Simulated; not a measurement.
# States layer by layer in Si/Cu(100)

The density of states of Si/Cu(100), projected onto the atoms of each layer (PBE, 6 × 6 k-points in the plane). Symbols along the top name the layers, the dashed line is the Fermi level. The brightest or darkest 1 % of values share one colour.

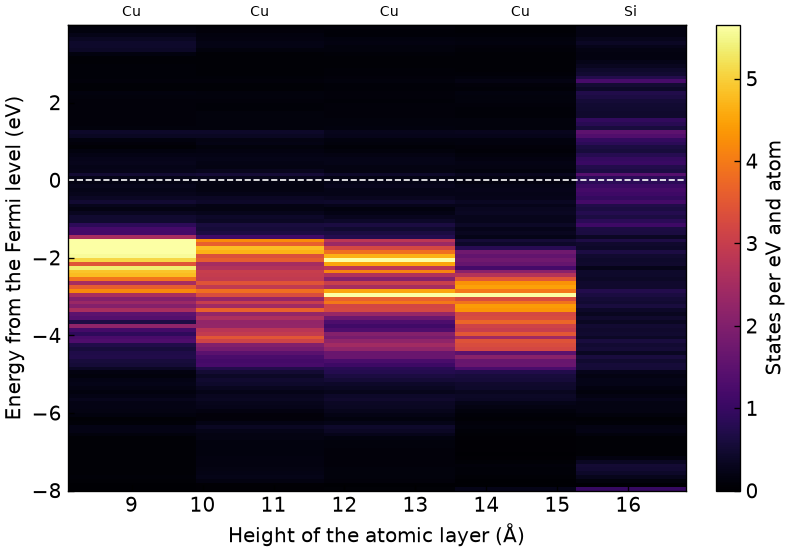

Within 1 eV of the Fermi level the Si layer at 16.0 Å has the most states, 0.88 per eV and atom, and the Cu layer at 14.5 Å the fewest, 0.21. There is one Si atom to 13.0 Å² of surface. Si sits on the upper face alone, in hollows; whether it would rather sit elsewhere isn't told here. The lower face is bare.

Values given without a source come from calculations.

Cost of the run (relaxation of atoms and DOS, PBE, Cu8Si, 18 atoms, k-mesh 6×6×1, cutoff 420 eV): 3.6 min of wall time on 4 threads of Intel Xeon Platinum 8259CL at 2.50GHz (Skylake/Cascade Lake), shared host.
